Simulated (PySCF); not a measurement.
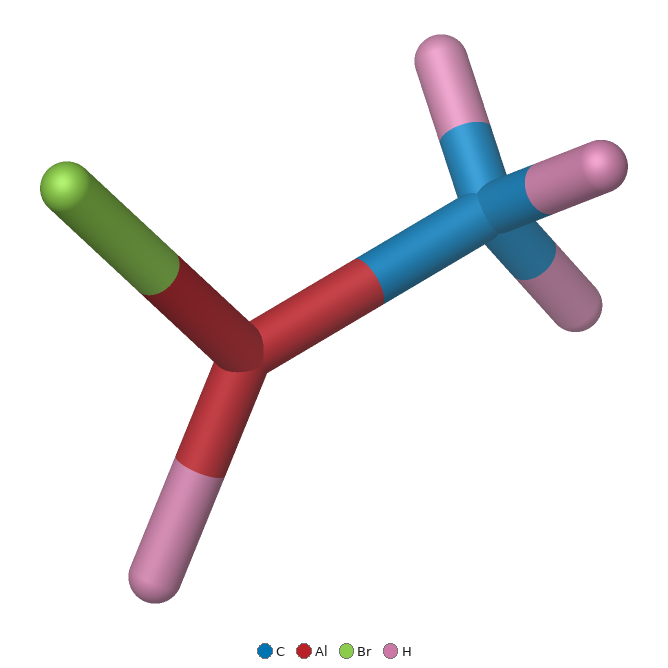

The geometry was computed by an optimisation with PBE0-D3(BJ)/def2-SVP. No frequency run is at hand to confirm it as a minimum. Level of theory: B3LYP/pcSseg-2, gas phase (PySCF 2.14.0).

Computed properties:

The species is CH4AlBr (`[CH3][AlH][Br]`).
- dipole moment: 1.91 D
- HOMO energy (Kohn–Sham orbital): −7.79 eV
- LUMO energy (Kohn–Sham orbital): −1.54 eV
- HOMO–LUMO gap: 6.26 eV

The B3LYP/pcSseg-2 NMR shielding run behind this (7 atoms in its input) took 19 s on one thread (processor not recorded).
